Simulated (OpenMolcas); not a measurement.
**SiH3F (SMILES F[SiH3]), step by step**

We compute a single-point energy (UHF/STO-3G), then the energy (CASSCF(2,2)/STO-3G), then the energy (CASPT2(2,2)/STO-3G), then the energy (SC-NEVPT2(2,2)/STO-3G), then a single-point energy (MRCI(2,2)/STO-3G) of SiH3F. 

The results are computed with OpenMolcas 26.06.

2 further runs of the same task are left out: 1 for a known fault of the program, 1 set aside as unsound or not needed.

## Step 1: The structure to begin with

SiH3F: 5 atoms, total charge 0, spin state singlet. As SMILES, `F[SiH3]`. The Si2–H3 distance was set to 3.704 Å, away from the relaxed value. At this shape a bond of the SMILES string is far longer than usual.

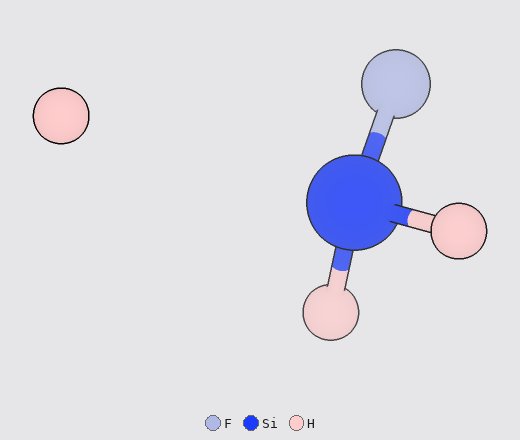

Viewed from a chosen angle; fluorine light blue, silicon blue, hydrogen pink.

## Step 2: The energy at UHF/STO-3G (run 1)

The input, step1.input:

```
>>> EXPORT MOLCAS_PRINT=2

&gateway
  baslib
  $CurrDir
  coord
  5
  angstrom
  F       -0.657948       0.422751       2.977506
  Si       0.659952       0.240651       2.088806
  H       -0.367800      -0.192600      -1.443700
  H        1.385252      -0.957949       2.571106
  H        1.497152       1.453351       2.242906
  basis
  STO-3G
  group
  NoSym

&seward

&scf
  uhf
  scramble
  0.25
  prorbitals
  1 1
```

The basis set STO-3G is read from a file made from the Basis Set Exchange's data (not shown).

Launch:

```console
$ export MOLCAS_MEM=1860
$ pymolcas step1.input > step1.log
```

Standard output:

```text
--- Start Module: gateway ---
[...]
--- Stop Module: gateway /rc=_RC_ALL_IS_WELL_ ---
--- Start Module: seward ---
[...]
      Basis functions           17
--- Stop Module: seward /rc=_RC_ALL_IS_WELL_ ---
--- Start Module: scf ---
[...]
       Convergence after  14 Iterations
[...]
::    Total SCF energy                               -385.2178936304
[...]
      Total spin, S                                     0.6177457661
[...]
      Total electronic charge=   26.000000
      Total            charge=   -0.000000
[...]
      Dipole Moment (debye):
      Origin of the operator (angstrom)=    0.1700    0.3014    2.3681
                   X=  5.5267E-01               Y= -1.8520E-01               Z= -1.1726E+00           Total=  1.3094E+00
      Quadrupole Moment (debye*angstrom):
[...]
--- Stop Module: scf /rc=_RC_ALL_IS_WELL_ ---
[...]
```

It took 1.5 s on 1 thread of Arm Neoverse V2, shared host; peak memory 0.37 GiB.

## Step 3: A single-point energy at CASSCF(2,2)/STO-3G (run 2)

The input, step2.input:

```
* FH3Si CASSCF

&GATEWAY
 BasLib=$CurrDir
 Coord
 5
 angstrom
 F       -0.657948       0.422751       2.977506
 Si       0.659952       0.240651       2.088806
 H       -0.367800      -0.192600      -1.443700
 H        1.385252      -0.957949       2.571106
 H        1.497152       1.453351       2.242906
 Basis=STO-3G
 Group=NoSym

&SEWARD

&RASSCF
 FileOrb=$CurrDir/step1.UnaOrb
 Spin=1
 Nactel=2 0 0
 Inactive=12
 Ras2=2
 OrbListing=Nothing
```

The basis set STO-3G is read from a file made from the Basis Set Exchange's data (not shown).

Launch:

```console
$ export MOLCAS_MEM=1860
$ pymolcas step2.input > step2.log
```

Standard output:

```text
--- Start Module: gateway ---
[...]
--- Stop Module: gateway /rc=_RC_ALL_IS_WELL_ ---
--- Start Module: seward ---
[...]
      Basis functions           17
--- Stop Module: seward /rc=_RC_ALL_IS_WELL_ ---
--- Start Module: rasscf ---
[...]
      Number of active orbitals                  2
[...]
      Spin quantum number                      0.0
[...]
      Active orbitals                            2
[...]
      Number of CSFs                             3
[...]
      Number of root(s) required                 1
[...]
      Convergence after  7 iterations
[...]
      printout of CI-coefficients larger than  0.05 for root  1
      energy=    -385.218015
      conf/sym  11     Coeff  Weight
             1  20  -0.74021 0.54792
             3  02   0.67237 0.45208
      Natural orbitals and occupation numbers for root  1
      sym 1:   1.095831   0.904169
      ************************************************************************************************************************
      *                                                    Final results                                                     *
[...]
::    RASSCF root number  1 Total energy:   -385.21801494
[...]
      Total electronic charge=   26.000000
      Total            charge=   -0.000000
[...]
      Dipole Moment (debye):
      Origin of the operator (angstrom)=    0.1700    0.3014    2.3681
                   X=  5.5922E-01               Y= -1.8547E-01               Z= -1.1723E+00           Total=  1.3121E+00
      Quadrupole Moment (debye*angstrom):
[...]
--- Stop Module: rasscf /rc=_RC_ALL_IS_WELL_ ---
[...]
```

Run time: 1.4 s. Hardware: 1 thread of Arm Neoverse V2, shared host; peak memory 0.37 GiB.

## Step 4: A single-point energy at CASPT2(2,2)/STO-3G (run 3)

The input, step3.input:

```
* FH3Si CASPT2

&gateway
 baslib=$CurrDir
 coord
 5
 angstrom
 F       -0.657948       0.422751       2.977506
 Si       0.659952       0.240651       2.088806
 H       -0.367800      -0.192600      -1.443700
 H        1.385252      -0.957949       2.571106
 H        1.497152       1.453351       2.242906
 basis=STO-3G
 group=NoSym

&seward

&rasscf
 fileorb=$CurrDir/step2.RasOrb
 spin=1
 nactel=2 0 0
 inactive=12
 ras2=2
 orblisting=Nothing

&caspt2
 imaginary=0.1
 frozen=6
```

The basis set STO-3G is read from a file made from the Basis Set Exchange's data (not shown).

Launch:

```console
$ export MOLCAS_MEM=1860
$ pymolcas step3.input > step3.log
```

Standard output:

```text
--- Start Module: gateway ---
[...]
--- Stop Module: gateway /rc=_RC_ALL_IS_WELL_ ---
[...]
      Basis functions           17
[...]
--- Start Module: rasscf ---
[...]
      Number of active orbitals                  2
[...]
      Spin quantum number                      0.0
[...]
      Active orbitals                            2
[...]
      Number of CSFs                             3
[...]
      Number of root(s) required                 1
[...]
      Convergence after  4 iterations
[...]
      printout of CI-coefficients larger than  0.05 for root  1
      energy=    -385.218015
      conf/sym  11     Coeff  Weight
             1  20  -0.74021 0.54791
             3  02   0.67237 0.45209
      Natural orbitals and occupation numbers for root  1
      sym 1:   1.095830   0.904170
      ************************************************************************************************************************
      *                                                    Final results                                                     *
[...]
::    RASSCF root number  1 Total energy:   -385.21801494
[...]
      Total electronic charge=   26.000000
      Total            charge=   -0.000000
[...]
      Dipole Moment (debye):
      Origin of the operator (angstrom)=    0.1700    0.3014    2.3681
                   X=  5.5922E-01               Y= -1.8547E-01               Z= -1.1723E+00           Total=  1.3121E+00
      Quadrupole Moment (debye*angstrom):
[...]
--- Stop Module: rasscf /rc=_RC_ALL_IS_WELL_ ---
--- Start Module: caspt2 ---
[...]
 ###    WARNING: User changed nr of frozen orbitals.                         ###
 ###############################################################################
[...]
      E2 (Variational):          -0.0477333462
      Total energy:            -385.2657482894
[...]
      Reference weight:           0.97628
[...]
::    CASPT2 Root  1     Total energy:   -385.26574829
[...]
--- Stop Module: caspt2 /rc=_RC_ALL_IS_WELL_ ---
[...]
```

Run time: 1.4 s. Hardware: 1 thread of Arm Neoverse V2, shared host; peak memory 0.37 GiB.

## Step 5: The energy at SC-NEVPT2(2,2)/STO-3G (run 4)

The input, step4.input:

```
&GATEWAY
BasLib=$CurrDir
Coord
5
angstrom
F       -0.657948       0.422751       2.977506
Si       0.659952       0.240651       2.088806
H       -0.367800      -0.192600      -1.443700
H        1.385252      -0.957949       2.571106
H        1.497152       1.453351       2.242906
Basis=STO-3G
Group=NoSym
&SEWARD
&RASSCF
FileOrb=$CurrDir/step2.RasOrb
Spin=1
Nactel=2 0 0
Inactive=12
Ras2=2
OrbListing=Nothing
&CASPT2
SC-NEVPT2
Frozen=6
```

The basis set STO-3G is read from a file made from the Basis Set Exchange's data (not shown).

Launch:

```console
$ export MOLCAS_MEM=1860
$ pymolcas step4.input > step4.log
```

Standard output:

```text
--- Start Module: gateway ---
[...]
--- Stop Module: gateway /rc=_RC_ALL_IS_WELL_ ---
[...]
      Basis functions           17
[...]
--- Start Module: rasscf ---
[...]
      Number of active orbitals                  2
[...]
      Spin quantum number                      0.0
[...]
      Active orbitals                            2
[...]
      Number of CSFs                             3
[...]
      Number of root(s) required                 1
[...]
      Convergence after  4 iterations
[...]
      printout of CI-coefficients larger than  0.05 for root  1
      energy=    -385.218015
      conf/sym  11     Coeff  Weight
             1  20  -0.74021 0.54791
             3  02   0.67237 0.45209
      Natural orbitals and occupation numbers for root  1
      sym 1:   1.095830   0.904170
      ************************************************************************************************************************
      *                                                    Final results                                                     *
[...]
::    RASSCF root number  1 Total energy:   -385.21801494
[...]
      Total electronic charge=   26.000000
      Total            charge=   -0.000000
[...]
      Dipole Moment (debye):
      Origin of the operator (angstrom)=    0.1700    0.3014    2.3681
                   X=  5.5922E-01               Y= -1.8547E-01               Z= -1.1723E+00           Total=  1.3121E+00
      Quadrupole Moment (debye*angstrom):
[...]
--- Stop Module: rasscf /rc=_RC_ALL_IS_WELL_ ---
--- Start Module: caspt2 ---
[...]
 ###    WARNING: User changed nr of frozen orbitals.                         ###
 ###############################################################################
[...]
      E2 (Variational):          -0.0468669663
[...]
      E2 (Variational):          -0.0468652217
      Total energy:            -385.2648801648
[...]
      Reference weight:           0.97708
[...]
::    SC-NEVPT2 Root  1     Total energy:   -385.26488016
[...]
--- Stop Module: caspt2 /rc=_RC_ALL_IS_WELL_ ---
[...]
```

It took 1.4 s on 1 thread of Arm Neoverse V2, shared host; peak memory 0.37 GiB.

## Step 6: A single-point energy at MRCI(2,2)/STO-3G (run 5)

The input, step5.inp:

```
* FH3Si MRCI

&GATEWAY
  BASLIB=$CurrDir
  COORD
  5
  angstrom
  F       -0.657948       0.422751       2.977506
  Si       0.659952       0.240651       2.088806
  H       -0.367800      -0.192600      -1.443700
  H        1.385252      -0.957949       2.571106
  H        1.497152       1.453351       2.242906
  BASIS=STO-3G
  GROUP=NoSym

&SEWARD

&RASSCF
  FILEORB=$CurrDir/step2.RasOrb
  SPIN=1
  NACTEL=2 0 0
  INACTIVE=12
  RAS2=2
  ORBLISTING=Nothing

&MOTRA
  LUMORB
  FROZEN=6

&GUGA
  ELECTRONS=14
  SPIN=1
  INACTIVE=6
  ACTIVE=2
  CIALL=1

&MRCI
  SDCI
```

The basis set STO-3G is read from a file made from the Basis Set Exchange's data (not shown).

Launch:

```console
$ export MOLCAS_MEM=1860
$ pymolcas step5.inp > step5.log
```

Standard output:

```text
--- Start Module: gateway ---
[...]
--- Stop Module: gateway /rc=_RC_ALL_IS_WELL_ ---
[...]
      Basis functions           17
[...]
      Number of active orbitals                  2
[...]
      Spin quantum number                      0.0
[...]
      Active orbitals                            2
[...]
      Number of CSFs                             3
[...]
      Number of root(s) required                 1
[...]
      Convergence after  4 iterations
[...]
      printout of CI-coefficients larger than  0.05 for root  1
      energy=    -385.218015
      conf/sym  11     Coeff  Weight
             1  20  -0.74021 0.54791
             3  02   0.67237 0.45209
      Natural orbitals and occupation numbers for root  1
      sym 1:   1.095830   0.904170
      ************************************************************************************************************************
      *                                                    Final results                                                     *
[...]
::    RASSCF root number  1 Total energy:   -385.21801494
[...]
      Dipole Moment (debye):
      Origin of the operator (angstrom)=    0.1700    0.3014    2.3681
                   X=  5.5922E-01               Y= -1.8547E-01               Z= -1.1723E+00           Total=  1.3121E+00
      Quadrupole Moment (debye*angstrom):
[...]
      *** WARNING: Default frozen orbitals is overwritten by user input.
      *** Default values:   3
[...]
--- Start Module: guga ---
[...]
--- Stop Module: guga /rc=_RC_ALL_IS_WELL_ ---
--- Start Module: mrci ---
[...]
       (But an ACPF correction will be computed)
       USE THE DEFAULT ACPF G-VALUE GFAC=  0.14285714285714285
[...]
                      CI ENERGY:  -385.28237743
[...]
                ACPF CORRECTION:    -0.00280270
[...]
      Total electronic charge=   26.000000
      Total            charge=   -0.000000
[...]
     ACPF CORRECTION:     -0.00280270
[...]
  CI State   1     Total energy:   -385.28237743     QDav:     -0.00329373     QACPF:     -0.00280270
[...]
--- Stop Module: mrci /rc=_RC_ALL_IS_WELL_ ---
[...]
```

It took 1.5 s on 1 thread of Arm Neoverse V2, shared host; peak memory 0.37 GiB.

## Step 7: Outcome

| quantity | value |
| --- | --- |
| run 1, UHF/STO-3G: total energy | -385.21789 Eh |
| run 1, UHF/STO-3G: dipole moment | 1.31 D |
| run 1, UHF/STO-3G: HOMO energy | -6.51 eV |
| run 1, UHF/STO-3G: LUMO energy | 6.10 eV |
| run 1, UHF/STO-3G: HOMO–LUMO gap | 12.61 eV |
| run 1, UHF/STO-3G: ⟨S²⟩ | 0.999 |
| run 2, CASSCF(2,2)/STO-3G: total energy | -385.21801 Eh |
| run 2, CASSCF(2,2)/STO-3G: dipole moment (CASSCF density) | 1.31 D |
| run 3, CASPT2(2,2)/STO-3G: total energy | -385.26575 Eh |
| run 3, CASPT2(2,2)/STO-3G: dipole moment (CASSCF density) | 1.31 D |
| run 4, SC-NEVPT2(2,2)/STO-3G: total energy | -385.26488 Eh |
| run 4, SC-NEVPT2(2,2)/STO-3G: dipole moment (CASSCF density) | 1.31 D |
| run 5, MRCI(2,2)/STO-3G: total energy | -385.28238 Eh |
| run 5, MRCI(2,2)/STO-3G: dipole moment (CASSCF density) | 1.31 D |

In words: ⟨S²⟩ (run 1, UHF/STO-3G) is 1.00 where a pure singlet has 0.00: the reference is spin-contaminated. Mulliken charges (run 1, UHF/STO-3G) run from -0.33 on F1 to +0.67 on Si2. Mulliken charges (run 3, CASPT2(2,2)/STO-3G) of the CASSCF density run from -0.33 on F1 to +0.68 on Si2. Mulliken charges (run 4, SC-NEVPT2(2,2)/STO-3G) of the CASSCF density run from -0.33 on F1 to +0.68 on Si2; they depend strongly on the basis. Mulliken charges (run 5, MRCI(2,2)/STO-3G) of the CASSCF density run from -0.33 on F1 to +0.68 on Si2; they depend strongly on the basis.
